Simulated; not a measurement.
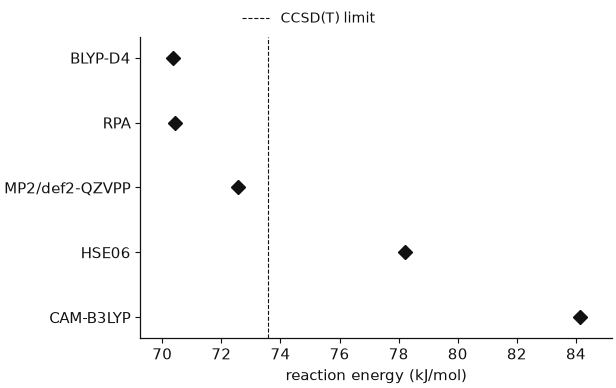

Electronic reaction energy of ZrH₃O₃Br ([OH][Zr]([OH])([OH])[Br]) + CH₄Se (C[SeH]) → CH₆O₃SeZr (C[Se][Zr]([OH])([OH])[OH]) + HBr (Br) (SMILES in brackets) at several levels (functionals in def2-TZVPP unless a basis is named), isolated molecules at PBE0-D4 triple-zeta geometries, minima by their frequencies, no zero-point or thermal terms. The line is frozen-core CCSD(T) at the basis limit (MP2 extrapolated from triple and quadruple zeta, plus CCSD(T) less MP2 in a smaller set). RPA holds a correlation term that converges slowly with the basis, so part of the distance to the limit is basis error. No dispersion term is added to HSE06 and CAM-B3LYP. The distance of MP2/def2-QZVPP to the limit includes basis error. Core potentials past Kr.

Question: What do zero-point energy and temperature add?

Answer: Zero-point change −4.0 kJ/mol; at 298.15 K and 1 bar the CCSD(T) limit plus thermal terms gives an enthalpy of reaction of 73.0 and a free energy of 71.2 kJ/mol (harmonic PBE0-D4 modes, ideal gas).

Question: Give the values.

Answer:
```csv
level,kJ/mol,less CCSD(T) limit
BLYP-D4,70.4,−3.2
RPA,70.4,−3.1
MP2/def2-QZVPP,72.6,−1.0
HSE06,78.2,4.6
CAM-B3LYP,84.1,10.6
CCSD(T) limit,73.6,0.0
```

Known limits of this run: no scalar relativity up to krypton; outer-core shells are correlated without core-valence functions, which makes the correlated values less sure; one conformer of each flexible molecule.
